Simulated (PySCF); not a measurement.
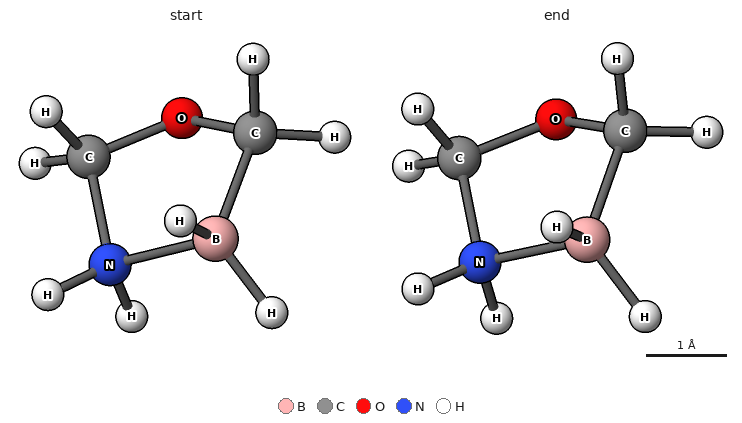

The structure of C2H8BNO before (left) and after (right) a relaxation, at one scale.

The picture is a ball-and-stick view, seen at a tilt.

The start comes from GFN2-xTB. Its atoms were then displaced at random by about 0.01 Å.

The calculation used PySCF 2.14.0, density-fitted response routines, PBE0-D3(BJ)/def2-SVP geometry optimisation, gas phase. 

**What changed between the two?**

The largest moves after the best rigid fit, 0.11 Å, are those of H atoms. Largest moves by element: H 0.11 Å, B 0.05 Å, N 0.05 Å, O 0.05 Å, C 0.04 Å. Near-neighbour distances that change, for instance: B–H 1.173 → 1.223 Å, B–N 1.684 → 1.648 Å, C–O 1.328 → 1.361 Å, C–O 1.463 → 1.447 Å. Bond angles that change, for instance: H–B–H 116.3° → 113.1°, O–C–H 116.0° → 113.7°, B–N–C 101.2° → 103.3°. After 10 geometry steps the energy has fallen by 2.61 kcal/mol.

The PBE0-D3(BJ)/def2-SVP geometry optimisation behind this (13 atoms in its input) needed 43 s on one thread of Arm Neoverse V1, with a peak memory of 0.46 GiB. The host was shared with other jobs, which can slow a run.
